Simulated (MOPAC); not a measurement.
Single-point calculation, with input and output: BF (charge +1)

BF (13768-60-0), charge +1, multiplicity 2, computed with PM6-D3, unrestricted, dispersion D3 (MOPAC 23.2.5).

The geometry was optimised with PM6-D3.

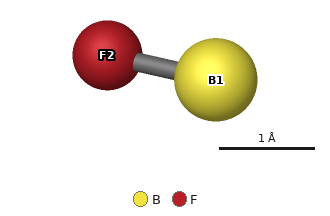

*The input geometry (ball-and-stick view, seen at a tilt; atoms are numbered from 1 in the order of the input).*

Bond lengths as drawn: B–F 1.29 Å.

### Input file (input.mop)
```
PM6-D3 DOUBLET 1SCF DISP UHF CHARGE=1 AUX(PRECISION=6) THREADS=1
BF

B     -0.014717 +1     0.001893 +1    -0.030128 +1
F      0.024186 +1    -0.001671 +1     1.255403 +1
```

Machine: 1 thread of Arm Neoverse N1, 98 GiB of memory available, shared host.

Launched with:
```bash
mopac input.mop
```

### Log
```
MOPAC v23.2.5
PM6-D3 CALCULATION RESULTS

 *  PM6-D3     - CORRECT DISPERSION USING D3 METHOD
 *  DOUBLET    - SPIN STATE DEFINED AS A DOUBLET
 *  UHF        - UNRESTRICTED HARTREE-FOCK CALCULATION
 *
 *
 *
 *                 CHARGE ON SYSTEM = +1
 *
 *
 *
 *  1SCF       - DO 1 SCF AND THEN STOP
 *  THREADS=1  - MULTI-THREADING NOT USED
 *  AUX        - OUTPUT AUXILIARY INFORMATION
 *  DISP       - PRINT DISPERSION AND HYDROGEN BOND ENERGIES
PM6-D3 DOUBLET 1SCF DISP UHF CHARGE=1 AUX(PRECISION=6) THREADS=1
 BF

   ATOM   CHEMICAL          X               Y               Z
  NUMBER   SYMBOL      (ANGSTROMS)     (ANGSTROMS)     (ANGSTROMS)

     1       B         -0.01471700  *   0.00189300  *  -0.03012800  *
     2       F          0.02418600  *  -0.00167100  *   1.25540300  *

          CARTESIAN COORDINATES

    NO.       ATOM           X           Y           Z

     1         B         -0.0147      0.0019     -0.0301
     2         F          0.0242     -0.0017      1.2554

           Empirical Formula: B F  =     2 atoms

      MOLECULAR POINT GROUP   :   C*v

 DOUBLET STATE CALCULATION

          UHF CALCULATION, NO. OF ALPHA ELECTRONS =    5
                           NO. OF BETA  ELECTRONS =    4

 -------------------------------------------------------------------------------
 PM6-D3 DOUBLET 1SCF DISP UHF CHARGE=1 AUX(PRECISION=6) THREADS=1
 BF

     1SCF WAS SPECIFIED, SO BFGS WAS NOT USED
     SCF FIELD WAS ACHIEVED

                              PM6-D3 CALCULATION

          FINAL HEAT OF FORMATION =        183.37950 KCAL/MOL =     767.25981 KJ/MOL

          TOTAL ENERGY            =     -11909.52345 KCAL/MOL = ELECTRONIC ENERGY + CORE-CORE REPULSION
          ENERGY OF ATOMS         =      12092.90343 KCAL/MOL
                              SUM =        183.37998 KCAL/MOL
          DISPERSION ENERGY       =         -0.00049 KCAL/MOL
                              SUM =        183.37950 KCAL/MOL = FINAL HEAT OF FORMATION

          TOTAL ENERGY            =       -516.44582 EV
          ELECTRONIC ENERGY       =       -678.99305 EV
          CORE-CORE REPULSION     =        162.54723 EV
          COSMO AREA              =         60.94 SQUARE ANGSTROMS
          COSMO VOLUME            =         43.46 CUBIC ANGSTROMS

          IONIZATION POTENTIAL    =         17.579234 EV
          ALPHA SOMO LUMO (EV)    =        -17.579 -6.269
          BETA  SOMO LUMO (EV)    =        -23.259 -9.351
          NO. OF ALPHA ELECTRONS  =          5
          NO. OF BETA  ELECTRONS  =          4
          MOLECULAR WEIGHT        =         29.8084         POINT GROUP:  C*v

          MOLECULAR DIMENSIONS (Angstroms)

            Atom       Atom       Distance
            F     2    B     1     1.28612
            F     2    B     1     0.00000
            B     1    F     2     0.00000

          SCF CALCULATIONS        =          1

          WALL-CLOCK TIME         =      0.008 SECONDS
          COMPUTATION TIME        =      0.012 SECONDS

   ATOM   CHEMICAL          X               Y               Z
  NUMBER   SYMBOL      (ANGSTROMS)     (ANGSTROMS)     (ANGSTROMS)

     1       B         -0.01471700  *   0.00189300  *  -0.03012800  *
     2       F          0.02418600  *  -0.00167100  *   1.25540300  *

                             CARTESIAN COORDINATES

   1    B       -0.014717000     0.001893000    -0.030128000
   2    F        0.024186000    -0.001671000     1.255403000

           Empirical Formula: B F  =     2 atoms

      MOLECULAR POINT GROUP   :   C*v

          ALPHA EIGENVALUES
 -49.02408 -24.64995 -23.11849 -23.11849 -17.57923  -6.26861  -6.26861  -3.11031

           BETA EIGENVALUES
 -48.80492 -24.38597 -23.25942 -23.25942  -9.35058  -5.30030  -5.30030  -2.26278

              NET ATOMIC CHARGES AND DIPOLE CONTRIBUTIONS

  ATOM NO.   TYPE          CHARGE      No. of ELECS.   s-Pop       p-Pop
    1          B           1.185126        1.8149     1.16408     0.65080
    2          F          -0.185126        7.1851     1.94444     5.24068
 DIPOLE           X         Y         Z       TOTAL
 POINT-CHG.    -0.154     0.014    -5.079     5.081
 HYBRID         0.003    -0.000     0.105     0.106
 SUM           -0.150     0.014    -4.973     4.975

          ATOMIC ORBITAL ELECTRON POPULATIONS

     Atom    s        px        py        pz
    1  B   1.16408   0.10975   0.10945   0.43160
    2  F   1.94444   1.89016   1.89055   1.45998

                    (SZ)    =    0.500000
                    (S**2)  =    0.751390

          ATOMIC ORBITAL SPIN POPULATIONS

    Atom   Total    s     px     py     pz
         Atomic
    1  B  0.9155  0.694  0.012  0.012  0.198
    2  F  0.0845 -0.001 -0.012 -0.012  0.109

 *                    *
 * JOB ENDED NORMALLY *
 *                    *

 TOTAL JOB TIME:             0.01 SECONDS

 == MOPAC DONE ==
```

### Summary

- outcome: converged
- total energy: −18.979034 hartree
- dispersion energy: −0.000001 hartree
- heat of formation: 183.38 kcal/mol
- basis functions: 8
- ⟨S²⟩: 0.751
- peak memory: 0.071 GiB

MOPAC's energies along a path are heats of formation.
